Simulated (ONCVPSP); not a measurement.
# Pseudopotential generation for Nd

- system: neodymium (Nd, Z = 60), core [Kr] 4d10 4f3, reference valence 5s2 5p6 5d1 6s1.75 6p0.25, valence charge 11.
- method: ONCV potential, PBE, scalar-relativistic, made with ONCVPSP 4.0.1

Input:
```
# ATOM AND REFERENCE CONFIGURATION
# atsym  z   nc   nv     iexc    psfile
  Nd 60.00   10    5        4      upf
#
#   n    l    f
    1    0    2.00
    2    0    2.00
    2    1    6.00
    3    0    2.00
    3    1    6.00
    3    2   10.00
    4    0    2.00
    4    1    6.00
    4    2   10.00
    4    3    3.00
    5    0    2.00
    5    1    6.00
    5    2    1.00
    6    0    1.75
    6    1    0.25
#
# PSEUDOPOTENTIAL AND OPTIMIZATION
# lmax
    2
#
#   l,   rc,      ep,       ncon, nbas, qcut
    0    3.94    0.00    4    7    4.10
    1    2.40    0.00    4    7    5.20
    2    4.00    0.00    4    9    3.40
#
# LOCAL POTENTIAL
# lloc, lpopt,  rc(5),   dvloc0
    4    5    1.65   -1.00
#
# VANDERBILT-KLEINMAN-BYLANDER PROJECTORs
# l, nproj, debl
    0    2    2.20
    1    2    1.00
    2    3    3.60
#
# MODEL CORE CHARGE
# icmod, fcfact, rcfact
    4    0.65    0.00
#
# LOG DERIVATIVE ANALYSIS
# epsh1, epsh2, depsh
   -3.00    5.00    0.02
#
# OUTPUT GRID
# rlmax, drl
    6.00    0.01
#
# TEST CONFIGURATIONS
# ncnf
    4
# nvcnf
#   n    l    f
    5
    5    0    2.00
    5    1    6.00
    5    2    1.00
    6    0    2.00
    6    1    0.00
#
    5
    5    0    2.00
    5    1    6.00
    5    2    1.00
    6    0    1.00
    6    1    0.00
#
    5
    5    0    2.00
    5    1    6.00
    5    2    1.00
    6    0    0.00
    6    1    0.00
#
    5
    5    0    2.00
    5    1    6.00
    5    2    1.50
    6    0    1.50
    6    1    0.00
#
```

Hardware: 1 CPU thread, shared host.

Command:
```bash
oncvpsp.x < Nd.dat > Nd.out
```

Output (extracts):
```
ONCVPSP  (Optimized Norm-Conservinng Vanderbilt PSeudopotential)
scalar-relativistic version 4.0.1

#   n    l    f        energy (Ha)
    1    0    2.00    -1.5952903E+03
    2    0    2.00    -2.5823979E+02
    2    1    6.00    -2.3086225E+02
    3    0    2.00    -5.6255424E+01
    3    1    6.00    -4.7622971E+01
    3    2   10.00    -3.5650400E+01
    4    0    2.00    -1.1396762E+01
    4    1    6.00    -8.5640577E+00
    4    2   10.00    -4.5361945E+00
    4    3    3.00    -2.6495526E-01
    5    0    2.00    -1.6173306E+00
    5    1    6.00    -9.1796608E-01
    5    2    1.00    -1.1651775E-01
    6    0    1.75    -1.4867606E-01
    6    1    0.25    -5.4687889E-02

Reference configufation results
  iterations    28
  all-electron total energy (Ha)   -9.62389337D+03

Begin loop to  construct optimized pseudo wave functions
and semi-local pseudopoentials for all angular momenta

Calculating optimized projector #   1

 for l=   0

    Fraction of norm inside rc  0.999740
    Optimizing pswf for qcut=   4.10 a_B^-1,  ecut=   8.39 Ha
    Residual kinetic energy error=  2.08D-10 Ha

    Energy error per electron        Cutoff
         Ha          eV             Ha
         0.01000     0.27211        2.70
         0.00100     0.02721        3.77
         0.00010     0.00272        4.76
         0.00001     0.00027        5.56

Calculating optimized projector #   2

 for l=   0

    Fraction of norm inside rc  0.482039
    Optimizing pswf for qcut=   4.10 a_B^-1,  ecut=   8.39 Ha
    Residual kinetic energy error=  1.90D-09 Ha

    Energy error per electron        Cutoff
         Ha          eV             Ha
         0.01000     0.27211        2.09
         0.00100     0.02721        3.13
         0.00010     0.00272        3.91
         0.00001     0.00027        4.71

Calculating optimized projector #   1

 for l=   1

    Fraction of norm inside rc  0.888369
    Optimizing pswf for qcut=   5.20 a_B^-1,  ecut=  13.52 Ha
    Residual kinetic energy error=  4.16D-06 Ha

    Energy error per electron        Cutoff
         Ha          eV             Ha
         0.01000     0.27211        4.29
         0.00100     0.02721        5.72
         0.00010     0.00272       10.43
         0.00001     0.00027       12.68

Calculating optimized projector #   2

 for l=   1

    Fraction of norm inside rc  0.030085
    Optimizing pswf for qcut=   5.20 a_B^-1,  ecut=  13.52 Ha
    Residual kinetic energy error=  2.19D-06 Ha

    Energy error per electron        Cutoff
         Ha          eV             Ha
         0.01000     0.27211        2.92
         0.00100     0.02721        4.49
         0.00010     0.00272        8.30
         0.00001     0.00027       11.84

   Wellstate for l =  2  n = 10
     eigenvalue =   3.4835
     asymptotic potential =   3.9835
     half-point radius =  6.5370

   Wellstate for l =  2  n = 13
     eigenvalue =   7.0835
     asymptotic potential =   7.5835
     half-point radius =  6.6412

Calculating optimized projector #   1

 for l=   2

    Fraction of norm inside rc  0.830748
    Optimizing pswf for qcut=   3.40 a_B^-1,  ecut=   5.78 Ha
    Residual kinetic energy error=  1.32D-05 Ha

    Energy error per electron        Cutoff
         Ha          eV             Ha
         0.01000     0.27211        3.40
         0.00100     0.02721        4.42
         0.00010     0.00272        5.25
         0.00001     0.00027        6.12

Calculating optimized projector #   2

 for l=   2

    Fraction of norm inside rc  0.205173
    Optimizing pswf for qcut=   3.40 a_B^-1,  ecut=   5.78 Ha
    Residual kinetic energy error=  4.09D-03 Ha

    Energy error per electron        Cutoff
         Ha          eV             Ha
         0.01000     0.27211        5.59
         0.00100     0.02721       14.68
         0.00010     0.00272       24.64
         0.00001     0.00027       32.23

Calculating optimized projector #   3

 for l=   2

    Fraction of norm inside rc  0.134637
    Optimizing pswf for qcut=   3.40 a_B^-1,  ecut=   5.78 Ha
    Residual kinetic energy error=  4.61D-01 Ha

    Energy error per electron        Cutoff
         Ha          eV             Ha
         0.01000     0.27211       18.99
         0.00100     0.02721       29.79
         0.00010     0.00272       36.27
         0.00001     0.00027       48.59

Construct Vanderbilt / Kleinmman-Bylander projectors

B matrix Hermiticity error, ll=   0
   1   2    1.0913E-04

  Orthonormal projector coefficients  5.4880E+00  7.8431E-01

B matrix Hermiticity error, ll=   1
   1   2    3.8369E-05

  Orthonormal projector coefficients  4.9908E+00  7.7169E-01

B matrix Hermiticity error, ll=   2
   1   2    1.5226E-04
   1   3   -1.8576E-04
   2   3    8.8408E-05

  Orthonormal projector coefficients  6.6447E+00  1.6179E+00  7.0587E-01

Model core correction analysis
  based on d2Exc/dn_idn_j

d2excae - all-electron derivatives

   -2.626769D-02   -2.295280D-02   -9.121331D-03   -1.659607D-03
   -8.621190D-04
   -2.295278D-02   -2.304082D-02   -1.275613D-02   -2.660134D-03
   -9.119733D-04
   -9.121113D-03   -1.275598D-02   -1.788068D-02   -1.408043D-02
   -7.750970D-03
   -1.659207D-03   -2.659283D-03   -1.407691D-02   -2.443692D-02
   -1.962575D-02
   -8.620695D-04   -9.116026D-04   -7.743206D-03   -1.961626D-02
   -2.575907D-02

d2excps - pseudofunction derivatives with no core correction

   -4.473981D-02   -2.761749D-02   -7.673544D-03   -3.580864D-03
   -1.264667D-03
   -2.761858D-02   -2.716580D-02   -1.299858D-02   -3.056082D-03
   -1.141389D-03
   -7.673103D-03   -1.299800D-02   -2.089888D-02   -1.483450D-02
   -7.819562D-03
   -3.581644D-03   -3.055125D-03   -1.483070D-02   -2.480592D-02
   -1.974556D-02
   -1.264727D-03   -1.141035D-03   -7.811538D-03   -1.973572D-02
   -2.584419D-02

rms 2nd derivative error    4.121318E-03

rmatch, rhocmatch    1.1820    3.7705

Coarse scan for minimum error
  matrix elements: rms 2nd-derivative errors (mHa)
  column index : amplitude prefactor to rhocmatch
  row index : scale prefactor to rmatch

         1.500  2.000  2.500  3.000  3.500  4.000  4.500  5.000  5.500  6.000

  1.0    2.763  2.491  2.270  2.085  1.928  1.795  1.679  1.578  1.489  1.412
  1.1    2.507  2.191  1.935  1.725  1.553  1.410  1.293  1.198  1.122  1.065
  1.2    2.254  1.901  1.624  1.408  1.243  1.124  1.045  1.003  0.990  1.002
  1.3    2.013  1.638  1.364  1.178  1.071  1.035  1.053  1.109  1.189  1.282
  1.4    1.791  1.422  1.196  1.102  1.115  1.200  1.322  1.462  1.608  1.752
  1.5    1.604  1.284  1.171  1.219  1.362  1.545  1.740  1.934  2.122  2.300
  1.6    1.469  1.259  1.304  1.491  1.731  1.981  2.224  2.455  2.672  2.875
  1.7    1.408  1.361  1.561  1.852  2.159  2.456  2.733  2.991  3.229  3.449
  1.8    1.439  1.570  1.894  2.259  2.613  2.942  3.244  3.521  3.774  4.007
  1.9    1.560  1.850  2.265  2.683  3.071  3.423  3.743  4.032  4.296  4.536

Nelder-Mead iteration
 converged in  18 steps
amplitude prefactor, scale prefactor
    8.0421    1.0977

Optimized Teter model core charge

d2excps - pseudofunction derivatives with core correction

   -2.670437D-02   -2.199818D-02   -7.404160D-03   -1.873845D-03
   -8.844714D-04
   -2.199784D-02   -2.517881D-02   -1.306878D-02   -2.546497D-03
   -9.866409D-04
   -7.403610D-03   -1.306826D-02   -2.100433D-02   -1.479473D-02
   -7.811337D-03
   -1.873421D-03   -2.545519D-03   -1.479093D-02   -2.464117D-02
   -1.971262D-02
   -8.844225D-04   -9.862773D-04   -7.803314D-03   -1.970278D-02
   -2.583375D-02

rms 2nd derivative error    9.727337E-04

Pseudoatom total energy  -34.637654

Diagnostic tests using Vanderbilt-Kleinman-Bylander pseudopotentials
  1 or more projectors used as specified by nproj input data

   l    rcore       rmatch      e in        delta e   norm test  slope test

   0   3.9573697   4.0775240  -1.6173306   0.0000000   1.0001097   1.0000923
   0   3.9573697   4.0775240  -0.1486761  -0.0000002   1.0000150   1.0000191

   1   2.4086529   2.4817849  -0.9179661  -0.0000006   1.0000838   1.0000873
   1   2.4086529   2.4817849  -0.0546879   0.0000008   1.0000257   1.0000228

   2   4.0050006   4.1266011  -0.1165177  -0.0000002   0.9999017   0.9999033
run_diag: lschvkbbe ERROR   2   6   2  60  3.48348225E+00  3.65588506E+00
   2   4.0050006   4.1266011   3.4834822   0.1724028   0.0085975   0.0157129
run_diag: lschvkbbe ERROR   3   7   2  60  7.08348225E+00  7.35937918E+00
   2   4.0050006   4.1266011   7.0834822   0.2758969   0.0878153   0.2150417

 Testing for bound ghosts
   n   l    E NL Schr. Eq   E Basis Diag.   E Cutoff

   1   0       -1.617331       -1.617288     12.41
   2   0       -0.148676       -0.148455     12.41

   2   1       -0.917967       -0.917964     38.57
   3   1       -0.054687        0.001583     38.57

   3   2       -0.116518       -0.116471     34.59

 Testing for highly-localized positive-energy ghosts
       l    <radius>/rc     E Basis Diag.   E Cutoff

       0        0.599201        0.689919     12.41  WARNING - GHOST(+)

Test configuration 0

   n   l     f        eae           eps        diff
   1   0  2.0000-1595.29028965
   2   0  2.0000 -258.23978628
   2   1  6.0000 -230.86224958
   3   0  2.0000  -56.25542388
   3   1  6.0000  -47.62297109
   3   2 10.0000  -35.65040011
   4   0  2.0000  -11.39676216
   4   1  6.0000   -8.56405771
   4   2 10.0000   -4.53619451
   4   3  3.0000   -0.26495526
   5   0  2.0000   -1.61733062   -1.61733057    4.62D-08
   5   1  6.0000   -0.91796608   -0.91796669   -6.09D-07
   5   2  1.0000   -0.11651775   -0.11651794   -1.93D-07
   6   0  1.7500   -0.14867606   -0.14867623   -1.72D-07
   6   1  0.2500   -0.05468789   -0.05468706    8.32D-07

    Total energies and differences
      AE_ref= -9.62389337D+03  AE_tst= -9.62389337D+03  dif=  0.00D+00
      PS_ref= -3.46376539D+01  PS_tst= -3.46376539D+01  dif=  2.34D-13
      PSP excitation error= -2.34D-13

Test configuration 1

   n   l     f        eae           eps        diff
   1   0  2.0000-1595.27893241
   2   0  2.0000 -258.22852363
   2   1  6.0000 -230.85098872
   3   0  2.0000  -56.24417012
   3   1  6.0000  -47.61171756
   3   2 10.0000  -35.63914698
   4   0  2.0000  -11.38548548
   4   1  6.0000   -8.55278154
   4   2 10.0000   -4.52492427
   4   3  3.0000   -0.25372313
   5   0  2.0000   -1.60599877   -1.60497845    1.02D-03
   5   1  6.0000   -0.90675296   -0.90612674    6.26D-04
   5   2  1.0000   -0.10746439   -0.10732632    1.38D-04
   6   0  2.0000   -0.14219234   -0.14207662    1.16D-04

    Total energies and differences
      AE_ref= -9.62389337D+03  AE_tst= -9.62391672D+03  dif= -2.34D-02
      PS_ref= -3.46376539D+01  PS_tst= -3.46609967D+01  dif= -2.33D-02
      PSP excitation error= -7.28D-06

Test configuration 2

   n   l     f        eae           eps        diff
   1   0  2.0000-1595.50337012
   2   0  2.0000 -258.45194122
   2   1  6.0000 -231.07446748
   3   0  2.0000  -56.46731521
   3   1  6.0000  -47.83486956
   3   2 10.0000  -35.86228940
   4   0  2.0000  -11.60862349
   4   1  6.0000   -8.77591558
   4   2 10.0000   -4.74799998
   4   3  3.0000   -0.47643113
   5   0  2.0000   -1.82883847   -1.83453501   -5.70D-03
   5   1  6.0000   -1.12915552   -1.13319996   -4.04D-03
   5   2  1.0000   -0.31502535   -0.31644238   -1.42D-03
   6   0  1.0000   -0.32192991   -0.32301058   -1.08D-03

    Total energies and differences
      AE_ref= -9.62389337D+03  AE_tst= -9.62368649D+03  dif=  2.07D-01
      PS_ref= -3.46376539D+01  PS_tst= -3.44303736D+01  dif=  2.07D-01
      PSP excitation error= -4.04D-04

Test configuration 3

   n   l     f        eae           eps        diff
   1   0  2.0000-1595.76699754
   2   0  2.0000 -258.71408187
   2   1  6.0000 -231.33670407
   3   0  2.0000  -56.72876458
   3   1  6.0000  -48.09633231
   3   2 10.0000  -36.12378197
   4   0  2.0000  -11.86995979
   4   1  6.0000   -9.03725107
   4   2 10.0000   -5.00925945
   4   3  3.0000   -0.73671241
   5   0  2.0000   -2.08884053   -2.10639272   -1.76D-02
   5   1  6.0000   -1.38717787   -1.39936018   -1.22D-02
   5   2  1.0000   -0.55287079   -0.55534468   -2.47D-03

    Total energies and differences
      AE_ref= -9.62389337D+03  AE_tst= -9.62326629D+03  dif=  6.27D-01
      PS_ref= -3.46376539D+01  PS_tst= -3.40075798D+01  dif=  6.30D-01
      PSP excitation error= -3.00D-03

Test configuration 4

   n   l     f        eae           eps        diff
   1   0  2.0000-1595.24911175
   2   0  2.0000 -258.19726038
   2   1  6.0000 -230.81977322
   3   0  2.0000  -56.21357099
   3   1  6.0000  -47.58111324
   3   2 10.0000  -35.60838172
   4   0  2.0000  -11.35486628
   4   1  6.0000   -8.52206980
   4   2 10.0000   -4.49397349
   4   3  3.0000   -0.22309154
   5   0  2.0000   -1.57525389   -1.57541152   -1.58D-04
   5   1  6.0000   -0.87828663   -0.87729448    9.92D-04
   5   2  1.5000   -0.08934100   -0.08900807    3.33D-04
   6   0  1.5000   -0.13188277   -0.13115178    7.31D-04

    Total energies and differences
      AE_ref= -9.62389337D+03  AE_tst= -9.62389738D+03  dif= -4.02D-03
      PS_ref= -3.46376539D+01  PS_tst= -3.46417538D+01  dif= -4.10D-03
      PSP excitation error=  8.38D-05
```

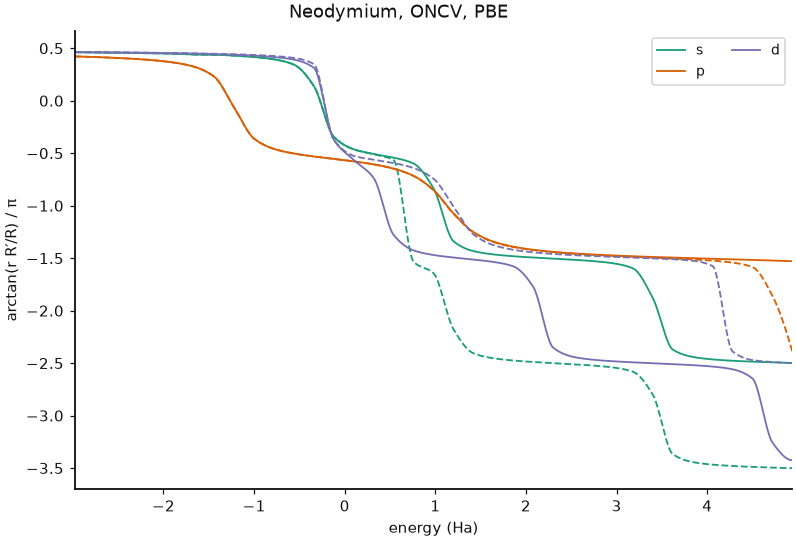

Fig. 1: Unwrapped phase arctan(r R′/R) in units of π against energy, all-electron (solid) and pseudo (dashed); the pseudo phase is matched to the all-electron one at the reference energy. Here R(r) is the radial function. A near-vertical step is a level narrower than the spacing of the points behind the curves. Not drawn: f: not judged.

- Ghost states: Going away from the reference energies, the phases part by more than π/2 in: s at about 0.7 Ha (above its reference energy, pseudo phase lower, at the flagged ghost); p at about 4.8 Ha (above its reference energy, pseudo phase lower); d at about 0.5 Ha (above its reference energy, pseudo phase higher). Such a step is either a state that only one of the two atoms has or an ordinary level shifted in energy. The separate test gives: no bound ghost flagged; GHOST(+) flagged for s at 18.8 eV.
- Range over which the phases agree within 0.05 rad: s: up to about 0.5 Ha; p: up to about 4.0 Ha; d: between about -0.1 and -0.0 Ha.

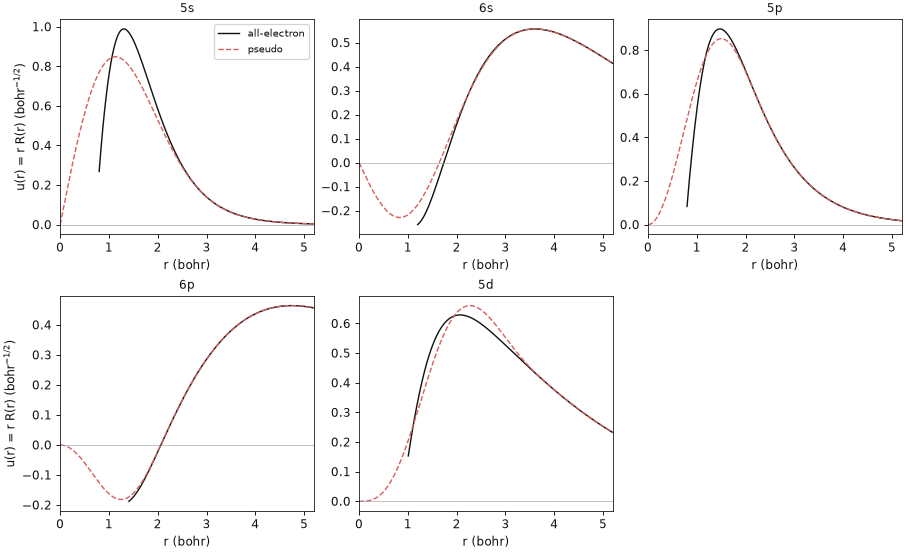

Fig. 2: All-electron valence functions (solid) with their pseudo partners (dashed). The innermost oscillations of some all-electron curves aren't drawn. Reference configuration 5s2 5p6 5d1 6s1.75 6p0.25.

- Matching radii: 5s at 3.94 bohr; 6s at 3.94 bohr; 5p at 2.40 bohr; 6p at 2.40 bohr; 5d at 4.00 bohr. The curves merge smoothly, so the plot gives these only roughly.
- Nodes of the pseudo-waves: 5s has no node; 6s has a node at about 1.6 bohr; 5p has no node; 6p has a node at about 2.1 bohr; 5d has no node. A node in 6s and 6p is expected, since a lower shell of the same l is also in the valence and the two must stay orthogonal.

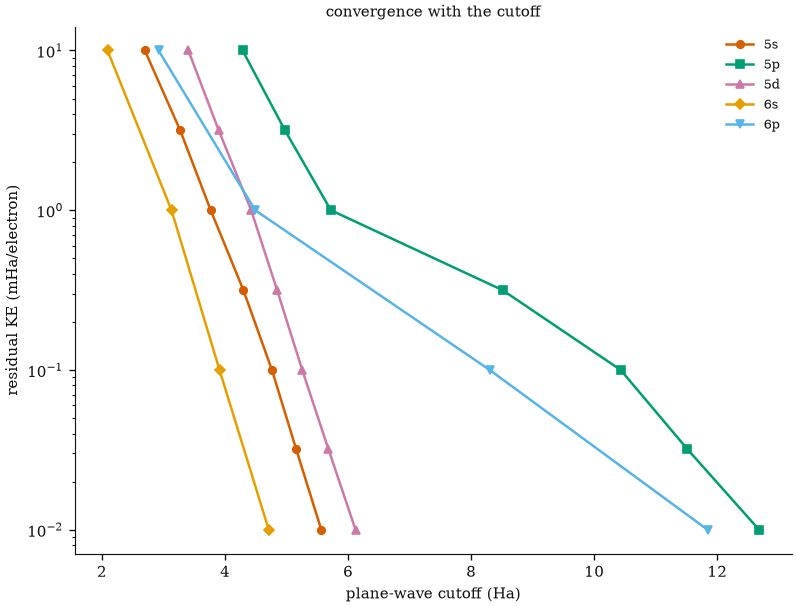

Fig. 3: Residual kinetic energy of the pseudo-waves (the first of each channel, and further valence shells) beyond the plane-wave cutoff, as the generator prints it.

- Cutoffs for 1 mHa per electron: 5p: 5.7 Ha; 6p: 4.5 Ha; 5d: 4.4 Ha; 5s: 3.8 Ha; 6s: 3.1 Ha.
- Hardest wave at 1 mHa per electron: 5p, with rc = 2.40 bohr and qcut = 5.2 1/bohr. The optimisation minimises, but can't always remove, the kinetic energy above qcut²/2 = 13.5 Ha, and a larger rc would as a rule soften the wave at some cost in transferability.
- Cutoffs for the occupied states: 5.7 Ha for 1 mHa and 10 Ha for 0.1 mHa per electron. The first is set by 5p.

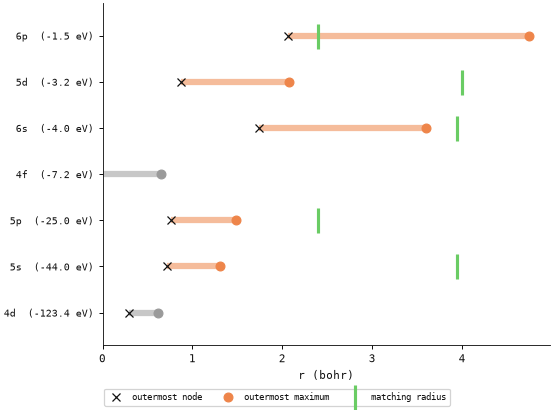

Fig. 4: Outer shells of the all-electron reference atom: each bar runs from the outermost node (or the nucleus) to the outermost maximum of u(r); the tick is the radius chosen for the pseudo-wave. Shells without a tick have no pseudo-wave of their own. Levels, nodes and maxima are from ld1.x, scalar-relativistic.

- Radii against the shells: 5s: 3.94 bohr, outside the maximum; 5p: 2.40 bohr, outside the maximum; 6s: 3.94 bohr, outside the maximum; 5d: 4.00 bohr, outside the maximum; 6p: 2.40 bohr, between node and maximum.

Results in brief:

- outcome: generated, with a spurious state above the valence levels
- cutoffs needed: 5.7 Ha and 10 Ha (the cutoffs at which the residual kinetic energy of the hardest occupied pseudo-wave falls to 1 and 0.1 mHa per electron)
- ghost test: no bound ghost flagged; GHOST(+) flagged for s at 18.8 eV
- largest excitation error: -82 meV (all-electron minus pseudo) for 5s2 5p6 5d1 6s0 6p0, out of 4 test configurations
- rms error of d²Exc/dni dnj: 4.12 mHa without and 0.97 mHa with the model core
- clearest signs, in the scattering phases, of states that the all-electron atom lacks: s near 0.7 Ha
- range over which the phases arctan(r R′/R) at the test radius agree within 0.05 rad (a looser test near the poles than one of phase shifts): s: up to about 0.5 Ha; p: up to about 4.0 Ha; d: between about -0.1 and -0.0 Ha; f: not judged, local potential alone
- wall time: 8.1 s

Notes:

The scattering phases show an s state near 0.7 Ha, 0.8 Ha above the channel's reference energy, that the all-electron atom lacks, which is too close to the valence region for the potential to be used. The open f shell is frozen into the core, so the potential fits one valence alone and carries no f magnetism.
